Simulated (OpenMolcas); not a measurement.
# A workflow on C4H10OS (diethyl sulfoxide)

Aim: a single-point energy (singlet C4H10OS, HF/ANO-RCC-MB), then a single-point energy (singlet C4H10OS, CASSCF(6,6)/ANO-RCC-VDZ), then a single-point energy (singlet C4H10OS, CASPT2(6,6)/ANO-RCC-VDZ), then the energy (triplet C4H10OS, CASPT2(6,6)/ANO-RCC-VDZ) of C4H10OS. 

Program for the calculation: OpenMolcas 26.06.

## Step 1: The system as given

C4H10OS has 16 atoms, charge 0, and is taken as a singlet. SMILES: `CCS(=O)CC`. Geometry: relaxed at GFN2-xTB. This is one conformer, not always the lowest.

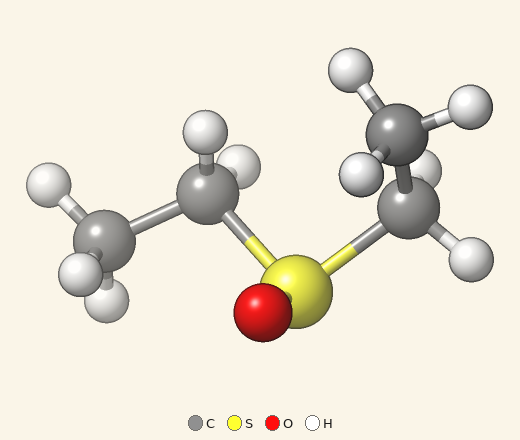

The structure, seen from a chosen angle (carbon grey, sulfur yellow, oxygen red, hydrogen white).

## Step 2: The energy at HF/ANO-RCC-MB (DKH2) (run 1)

File step1.input:

```
&gateway
coord
16
angstrom
C       -0.135970       0.219950       2.167370
C        0.499590      -0.917930       1.400420
S       -0.315530      -1.155210      -0.263640
O       -1.737210      -0.877860      -0.049380
C        0.376870       0.376870      -1.059870
C       -0.192910       0.481870      -2.460260
H        0.054640       0.125080       3.233710
H        0.240600       1.185580       1.837710
H       -1.213390       0.188610       2.004070
H        0.341300      -1.865150       1.915180
H        1.563250      -0.782870       1.221120
H        1.459600       0.270600      -1.068340
H        0.082210       1.231770      -0.456290
H        0.122640       1.406270      -2.940080
H        0.133810      -0.356750      -3.071120
H       -1.279500       0.469170      -2.410600
basis = ANO-RCC-MB
group = NoSym
&seward
&scf
prorbitals = 1 1
```

Command:

```
$ export MOLCAS_MEM=1860
$ pymolcas step1.input > step1.log
```

The log of the run:

```text
--- Start Module: gateway ---
[...]
--- Stop Module: gateway /rc=_RC_ALL_IS_WELL_ ---
--- Start Module: seward ---
[...]
      Basis functions           44
--- Stop Module: seward /rc=_RC_ALL_IS_WELL_ ---
[...]
--- Start Module: scf ---
[...]
       Convergence after  12 Iterations
[...]
::    Total SCF energy                               -630.3675881618
[...]
      Total spin, S                                     0.0000000000
[...]
      Total electronic charge=   58.000000
      Total            charge=   -0.000000
[...]
      Dipole Moment (debye):
      Origin of the operator (angstrom)=   -0.2809   -0.4447   -0.0790
                   X=  3.9075E+00               Y=  8.9765E-01               Z=  1.9289E-01           Total=  4.0139E+00
      Quadrupole Moment (debye*angstrom):
[...]
--- Stop Module: scf /rc=_RC_ALL_IS_WELL_ ---
[...]
```

Run time: 7.2 s. Hardware: 1 thread of Arm Neoverse V1, shared host; peak memory 0.41 GiB.

## Step 3: The energy at CASSCF(6,6)/ANO-RCC-VDZ (DKH2, RICD fitting) (run 2)

File step2.input:

```
* C4H10OS CASSCF
>>> EXPORT MOLCAS_PRINT=2

&GATEWAY
 Coord
 16
 angstrom
 C       -0.135970       0.219950       2.167370
 C        0.499590      -0.917930       1.400420
 S       -0.315530      -1.155210      -0.263640
 O       -1.737210      -0.877860      -0.049380
 C        0.376870       0.376870      -1.059870
 C       -0.192910       0.481870      -2.460260
 H        0.054640       0.125080       3.233710
 H        0.240600       1.185580       1.837710
 H       -1.213390       0.188610       2.004070
 H        0.341300      -1.865150       1.915180
 H        1.563250      -0.782870       1.221120
 H        1.459600       0.270600      -1.068340
 H        0.082210       1.231770      -0.456290
 H        0.122640       1.406270      -2.940080
 H        0.133810      -0.356750      -3.071120
 H       -1.279500       0.469170      -2.410600
 Basis=ANO-RCC-MB
 Group=NoSym

&SEWARD

&RASSCF
 FileOrb=$CurrDir/step1.ScfOrb
 Alter=6
 1 20 27
 1 22 28
 1 23 29
 1 30 36
 1 31 40
 1 32 41
 Spin=1
 Nactel=6 0 0
 Inactive=26
 Ras2=6
 OrbListing=Nothing
>>> COPY $Project.RunFile RUNFIL1
>>> COPY $Project.RasOrb INPORB

&GATEWAY
 Coord
 16
 angstrom
 C       -0.135970       0.219950       2.167370
 C        0.499590      -0.917930       1.400420
 S       -0.315530      -1.155210      -0.263640
 O       -1.737210      -0.877860      -0.049380
 C        0.376870       0.376870      -1.059870
 C       -0.192910       0.481870      -2.460260
 H        0.054640       0.125080       3.233710
 H        0.240600       1.185580       1.837710
 H       -1.213390       0.188610       2.004070
 H        0.341300      -1.865150       1.915180
 H        1.563250      -0.782870       1.221120
 H        1.459600       0.270600      -1.068340
 H        0.082210       1.231770      -0.456290
 H        0.122640       1.406270      -2.940080
 H        0.133810      -0.356750      -3.071120
 H       -1.279500       0.469170      -2.410600
 Basis=ANO-RCC-VDZ
 Group=NoSym
 RICD

&SEWARD
>>> COPY $Project.RunFile RUNFIL2

&EXPBAS

&RASSCF
 FileOrb=$Project.ExpOrb
 Spin=1
 Nactel=6 0 0
 Inactive=26
 Ras2=6
 OrbListing=Nothing
 OrbAppear=Compact
```

Command:

```
$ export MOLCAS_MEM=1860
$ pymolcas step2.input > step2.log
```

The log of the run:

```text
--- Start Module: gateway ---
[...]
--- Stop Module: gateway /rc=_RC_ALL_IS_WELL_ ---
[...]
      Basis functions           44
[...]
      Number of active orbitals                  6
[...]
      Spin quantum number                      0.0
[...]
      Active orbitals                            6
[...]
      Number of CSFs                           175
[...]
      Number of root(s) required                 1
[...]
 ###    WARNING: Large orbital rotation.                                     ###
 ###############################################################################
      Molecular orbital  27 of symmetry 1 MO space 2  weight is    0.476036
[...]
      Convergence after 15 iterations
[...]
      printout of CI-coefficients larger than  0.05 for root  1
      energy=    -630.411537
      conf/sym  111111     Coeff  Weight
             1  222000  -0.98665 0.97348
            13  220020   0.08823 0.00778
            34  202002   0.06253 0.00391
            35  ud2200  -0.05486 0.00301
            40  ud2002   0.05644 0.00318
      Natural orbitals and occupation numbers for root  1
      sym 1:   1.983969   1.979965   1.982542   0.017628   0.017457   0.018439
      ************************************************************************************************************************
      *                                                    Final results                                                     *
[...]
::    RASSCF root number  1 Total energy:   -630.41153654
[...]
      Basis functions           78
[...]
--- Start Module: expbas ---
[...]
--- Stop Module: expbas /rc=_RC_ALL_IS_WELL_ ---
--- Start Module: rasscf ---
[...]
      Convergence after 14 iterations
[...]
      Natural orbitals and occupation numbers for root  1
      sym 1:   1.983275   1.980029   1.982013   0.017526   0.017994   0.019163
      ************************************************************************************************************************
      *                                                    Final results                                                     *
[...]
::    RASSCF root number  1 Total energy:   -630.71659530
[...]
      Total electronic charge=   58.000000
      Total            charge=   -0.000000
[...]
      Dipole Moment (debye):
      Origin of the operator (angstrom)=   -0.2809   -0.4447   -0.0790
                   X=  5.2729E+00               Y=  1.1841E+00               Z=  2.3757E-01           Total=  5.4095E+00
      Quadrupole Moment (debye*angstrom):
[...]
--- Stop Module: rasscf /rc=_RC_ALL_IS_WELL_ ---
[...]
```

Wall time 13 s (1 thread of Arm Neoverse V1, shared host); peak memory 0.41 GiB.

Run 3 isn't shown in full; the table further down has it.

## Step 4: The triplet: a single-point energy at CASPT2(6,6)/ANO-RCC-VDZ (DKH2, RICD fitting, ipea shift 0.25 Eh, pt2 variant SS) (run 4)

File step4.inp:

```
* C4H10OS CASPT2

&GATEWAY
 COORD
 16
 angstrom
 C       -0.135970       0.219950       2.167370
 C        0.499590      -0.917930       1.400420
 S       -0.315530      -1.155210      -0.263640
 O       -1.737210      -0.877860      -0.049380
 C        0.376870       0.376870      -1.059870
 C       -0.192910       0.481870      -2.460260
 H        0.054640       0.125080       3.233710
 H        0.240600       1.185580       1.837710
 H       -1.213390       0.188610       2.004070
 H        0.341300      -1.865150       1.915180
 H        1.563250      -0.782870       1.221120
 H        1.459600       0.270600      -1.068340
 H        0.082210       1.231770      -0.456290
 H        0.122640       1.406270      -2.940080
 H        0.133810      -0.356750      -3.071120
 H       -1.279500       0.469170      -2.410600
 BASIS=ANO-RCC-VDZ
 GROUP=NoSym
 RICD

&SEWARD

&RASSCF
 FILEORB=$CurrDir/step2.RasOrb
 SPIN=3
 NACTEL=6 0 0
 INACTIVE=26
 RAS2=6
 ORBLISTING=Nothing
 ORBAPPEAR=Compact

&CASPT2
 IMAGINARY=0.2
```

Command:

```
$ export MOLCAS_MEM=1860
$ pymolcas step4.inp > step4.log
```

The log of the run:

```text
--- Start Module: gateway ---
[...]
--- Stop Module: gateway /rc=_RC_ALL_IS_WELL_ ---
[...]
      Basis functions           78
[...]
--- Start Module: rasscf ---
[...]
      Number of active orbitals                  6
[...]
      Spin quantum number                      1.0
[...]
      Active orbitals                            6
[...]
      Number of CSFs                           189
[...]
      Number of root(s) required                 1
[...]
      Convergence after 53 iterations
[...]
      printout of CI-coefficients larger than  0.05 for root  1
      energy=    -630.502668
      conf/sym  111111     Coeff  Weight
             4  2u2u00   0.99107 0.98223
            56  2u0u20   0.09453 0.00894
           125  0u2u02  -0.09027 0.00815
      Natural orbitals and occupation numbers for root  1
      sym 1:   1.982967   1.000055   1.981769   0.999964   0.018219   0.017026
      ************************************************************************************************************************
      *                                                    Final results                                                     *
[...]
::    RASSCF root number  1 Total energy:   -630.50266781
[...]
      Total electronic charge=   58.000000
      Total            charge=   -0.000000
[...]
      Dipole Moment (debye):
      Origin of the operator (angstrom)=   -0.2809   -0.4447   -0.0790
                   X=  2.1075E+00               Y=  8.0201E-01               Z=  1.3298E+00           Total=  2.6179E+00
      Quadrupole Moment (debye*angstrom):
[...]
--- Stop Module: rasscf /rc=_RC_ALL_IS_WELL_ ---
[...]
--- Start Module: caspt2 ---
[...]
      E2 (Variational):          -0.5071541070
      Total energy:            -631.0098219197
[...]
      Reference weight:           0.83096
[...]
::    CASPT2 Root  1     Total energy:   -631.00982192
[...]
--- Stop Module: caspt2 /rc=_RC_ALL_IS_WELL_ ---
[...]
```

Wall time 14 s (1 thread of Arm Neoverse V1, shared host); peak memory 0.083 GiB.

## Step 5: All runs side by side

```
run                                                                             level  integral approximation  active rule  partner  energy (Eh)  dipole moment (D) of the reference  wall time
  1                                                              HF/ANO-RCC-MB (DKH2)                    none            –     base  -630.367588                                4.01      7.2 s
  2                                      CASSCF(6,6)/ANO-RCC-VDZ (DKH2, RICD fitting)                    RICD    bond pair     base  -630.716595                                5.41       13 s
  3  CASPT2(6,6)/ANO-RCC-VDZ (DKH2, RICD fitting, ipea shift 0.25 Eh, pt2 variant SS)                    RICD    bond pair     base  -631.228812                                5.41      5.7 s
  4  CASPT2(6,6)/ANO-RCC-VDZ (DKH2, RICD fitting, ipea shift 0.25 Eh, pt2 variant SS)                    RICD    bond pair  triplet  -631.009822                                2.62       14 s
```

## Step 6: Outcome

| quantity | value |
| --- | --- |
| triplet: total energy | -631.00982 Eh |
| triplet: dipole moment (CASSCF density) | 2.62 D |
| vertical energy of the triplet above the singlet | 5.959 eV |

**Reading.** At this shape the triplet lies 5.96 eV (575 kJ/mol) above the singlet. In run 1 the basis is minimal, so the values are rough. All runs together took 40 s, the longest 14 s.
